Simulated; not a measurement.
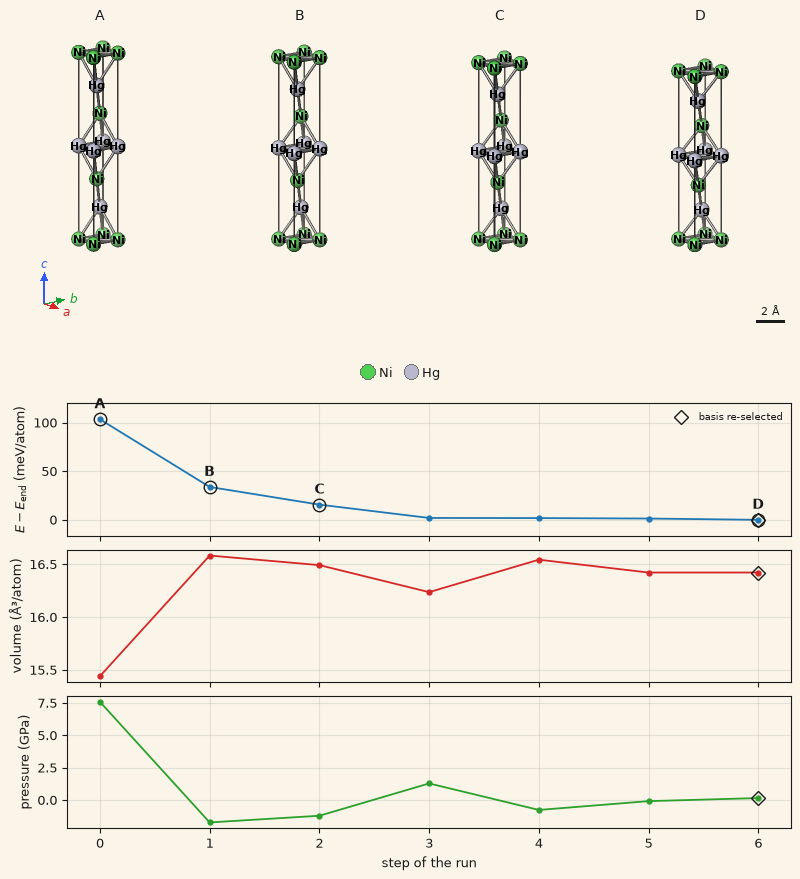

Frames of a relaxation of crystalline NiHg (built on the CuPt (L1_1)_166 type) (coarse preliminary run), marked on the history of the run. The picture is a ball-and-stick view of the conventional cell (3 times the calculation's cell), seen slightly off an axis. Lengths and directions refer to the drawn axes.

Case: CuPt (L1_1) type (R-3m, No. 166).

The calculation used an electronic-structure code, DFT PBE, scalar-relativistic, plane waves, PAW. Settings: plane-wave cutoff 420 eV; k-point mesh 6 × 6 × 6; occupations gaussian; smearing width 0.1 eV; collinear spin; cell and atoms relaxed; force threshold 0.04 eV/Å; at most 70 steps.

> Describe the path.

Over 5 accepted moves (6 points after the start) the energy falls by 103 meV per atom. All forces vanish by symmetry, so only the cell relaxes. Pressure: 7.59 GPa at the start and 0.16 GPa at the end. The SCF was repeated once at an unchanged geometry on a basis and grid sized afresh for the cell, which shifted the energy by 1.3 meV per atom at most. No atom moves by more than 0.005 Å relative to the cell. The drawn cell changes as follows: a = b 2.819 → 3.063 Å (+8.7 %), c 13.466 → 12.131 Å (−9.9 %); the volume changes by +6.4 %. Near-neighbour distances that change, for instance: Hg–Hg 2.819 → 3.063 Å, Ni–Ni 2.819 → 3.063 Å, Hg–Ni 2.772 → 2.686 Å. The space group stays R-3m (No. 166). The program noted that the starting moments weren't kept. The run may lie on a higher electronic state than the lowest, so the end point isn't shown to be the ground-state structure. The run took 35 s on 1 thread of Arm Neoverse V1 (shared host), peak memory 0.33 GiB. From step 0 to 1: volume +7.4 %, energy −69.6 meV per atom. From step 1 to 2: volume −0.5 %, energy −18.2 meV per atom. From step 2 to 6: volume −0.4 %, energy −15.6 meV per atom.

```tsv
step	E − E(0), meV/atom	pressure, GPa	volume, Å³/atom	note
0	0.00	7.59	15.441	
1	-69.62	-1.73	16.583	
2	-87.81	-1.21	16.492	
3	-101.50	1.29	16.237	
4	-101.65	-0.76	16.544	
5	-102.12	-0.08	16.422	
6	-103.45	0.16	16.422	same geometry, new basis
```
